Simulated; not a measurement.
AlN₂Si (SMILES [N-]1[N+]2=[Si][Al]12) (doublet)

Input file:

```
crystal:
  periodic: [false, false, false]
  atoms:
    - symbol: Al
      position_ang: [0.632898, 0.096985, 1.464814]
    - symbol: "N"
      position_ang: [-0.450813, -0.498064, -0.269195]
    - symbol: "N"
      position_ang: [0.705593, -0.868339, -0.408708]
    - symbol: Si
      position_ang: [-1.872217, 0.195438, 0.374150]
basis:
  gaussian:
    orbitals: def2-TZVPD
magnetization:
  spin_polarized: true
  initial_magnetization: 1
hamiltonian:
  xc: {name: PBE0}
output: {forces: true, orbitals: {seedname: orbitals}}
```

Run with:

```sh
dft run input.yaml --threads 1 --pin off --max-ram 2610MiB --events-out events.jsonl --progress --plain --runs-dir runs
```

Geometry: r2SCAN-D4/def2-SVP.

Level of theory: isolated molecule in a Gaussian basis; Kohn-Sham density functional theory, functional PBE0.

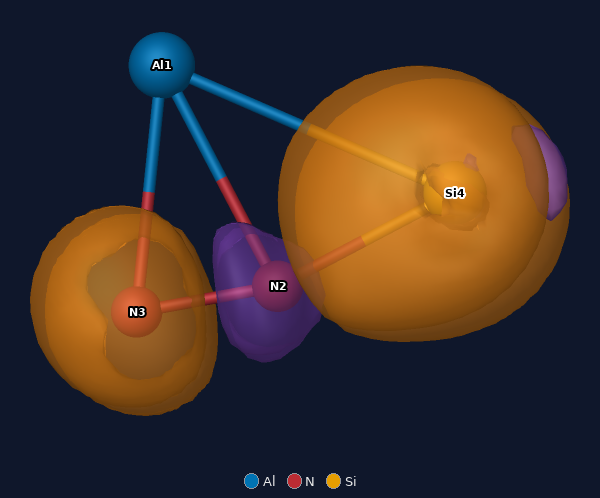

Figure 1. Isosurfaces of the spin density at +0.02 (orange) and −0.02 e/Å³ (purple), seen across its widest extent.

Q: Which atoms carry the spin?

A: The unpaired spin (1 electron) lies mostly on Si4 (about 0.5) and N3 (about 0.4), in electrons by Hirshfeld's partition.

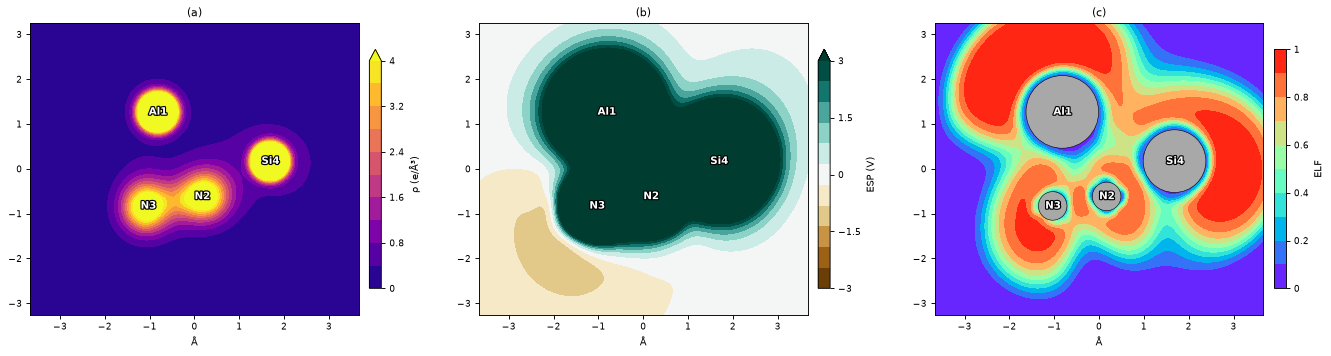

Figure 2. (a) total electron density; (b) molecular electrostatic potential; (c) ELF on the molecular plane. Grey discs cover the atomic cores in the ELF map.

Q: Describe what can be read from this map.

A:
- The plane passes through Al, N and Si nuclei.
- N–N (1.22 Å): ρ at the midpoint is about 3.3 e/Å³; the ELF peaks at about 0.85 between the atoms; a short, multiple covalent bond.
- Si–N (1.71 Å): ρ at the midpoint is about 0.99 e/Å³; the ELF peaks at about 0.85 between the atoms; a shared but strongly polarised pair.
- Al–N (2.11 Å): the density is about 0.44 e/Å³ at the midpoint; the ELF peaks at about 0.80 in the valence shell of N, 0.6 Å from its nucleus, and is about 0.50 at the midpoint.
- Al–Si (2.73 Å): the density is about 0.33 e/Å³ at the midpoint, with its minimum of 0.27 e/Å³ about 1.0 Å from Al; the ELF peaks at about 0.65 in the valence shell of Si, 1.2 Å from its nucleus, and is about 0.65 at the midpoint.
- The ELF also peaks beside N3 and Si4, away from the bonds: non-bonding electrons, paired or unpaired.
- In this plane, outside the dense part of the molecule, the potential is most negative (−1.3 V) near N3.

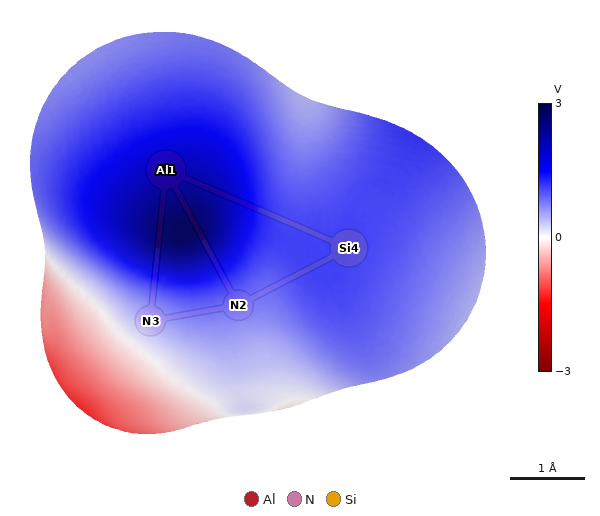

Figure 3. The molecular electrostatic potential painted on the density surface at 0.004 e/bohr³, seen at a tilt; the colour scale runs from red (negative) to blue (positive).

Q: Where is the surface potential most negative and most positive?

A: The most negative region (about −1.3 V) lies over N3, the most positive (about +2.8 V) over Al1. N3 is a likely acceptor of a hydrogen bond.

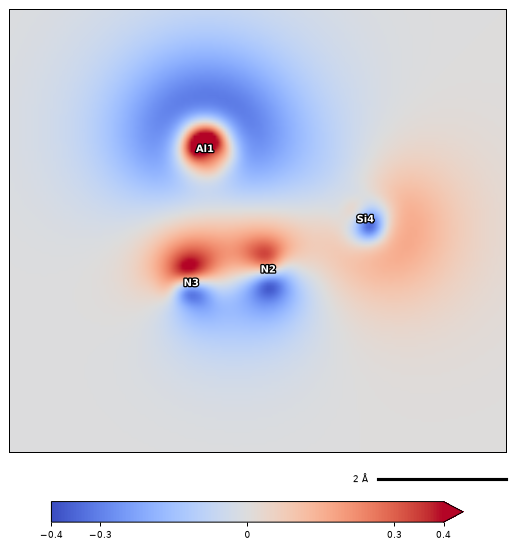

Figure 4. The HOMO−1 (β) on the molecular plane (values in Å⁻³ᐟ²; the overall sign is arbitrary).

Q: Describe this orbital and give its energy.

A: Its weight (Hirshfeld) is mainly on Al1 (about 75 %), Si4 (about 15 %) and N3 (about 5 %); it is symmetric in the molecular plane (an in-plane orbital: σ, lone-pair or in-plane π type). Its energy is −7.29 eV.

Time and hardware: the run behind this (4 atoms in its input) took 28 s of wall time on one thread of AMD EPYC (Zen 3). The host was shared with other jobs. The program was a development build.
